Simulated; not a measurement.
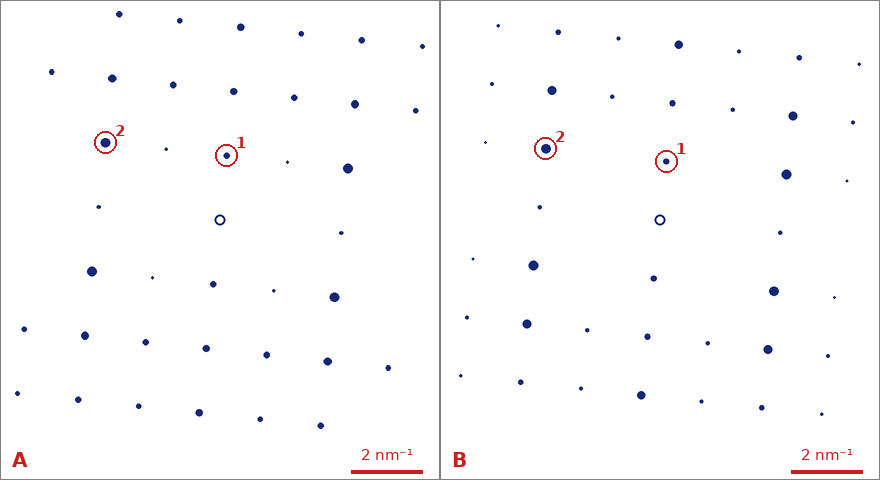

Kinematic electron diffraction patterns (200 kV, B = 0.5 Å², same scale) along [010] of the run's own cell, for the start and the end of one relaxation of CaSbPt3 with the program, DFT, PAW plane waves, r2scan. k mesh 6×6×6. The start is a generated model structure, and the relaxation ends in the nearest stationary point of its symmetry, not necessarily the ground state. Spot 1 is 0 0 -1 and spot 2 is -2 0 -1 in both.

Start structure:

```
CELL_PARAMETERS angstrom
5.76158 0.00000 0.00000
0.00000 5.76158 0.00000
0.00000 0.00000 5.43696
ATOMIC_POSITIONS crystal
Pt 0.00000 0.50000 0.14510
Pt 0.50000 0.00000 0.85490
Pt 0.25000 0.25000 0.50000
Pt 0.25000 0.75000 0.50000
Pt 0.75000 0.75000 0.50000
Pt 0.75000 0.25000 0.50000
Ca 0.00000 0.00000 0.00000
Ca 0.50000 0.50000 0.00000
Sb 0.00000 0.50000 0.72110
Sb 0.50000 0.00000 0.27890
```

### Which pattern belongs to the start structure, and which to the relaxed one?

A is the start: its cell gives d(1) = 5.437 Å, d(2) = 2.546 Å and an angle of 62.1°. B is the relaxed structure, with d(1) = 5.987 Å (+10.1 %), d(2) = 2.611 Å (+2.6 %) and 64.1°.

### Name reflections whose intensity changes strongly on relaxation.

1 0 2 goes from 18 to 3.4 % of the strongest spot; 0 0 3 goes from 29 to 58 % of the strongest spot; 0 0 2 goes from 26 to 13 % of the strongest spot.

### Summarise the relaxation behind the change.

The volume changed by +11.8 % to 20.17 Å³ an atom; with the mean shift removed, the atoms moved by up to 0.28 Å relative to the cell; the space group stayed P4/nmm (No. 129); the free energy fell by 390 meV an atom. Relaxed cell: a = 5.804 Å, b = 5.804 Å, c = 5.987 Å, α = 90.00°, β = 90.00°, γ = 90.00°.

Run time: the run behind this (10 atoms in its input) took 10 min (wall time) on 2 threads of Arm Neoverse V1, with a peak memory of 1.3 GiB. The command was `dft run input.yaml --threads 2 --pin off --max-ram 2560MiB --backend cpu --events-out ev --progress --plain --runs-dir out`. The host was shared, so the time is rough. The program was a development build.
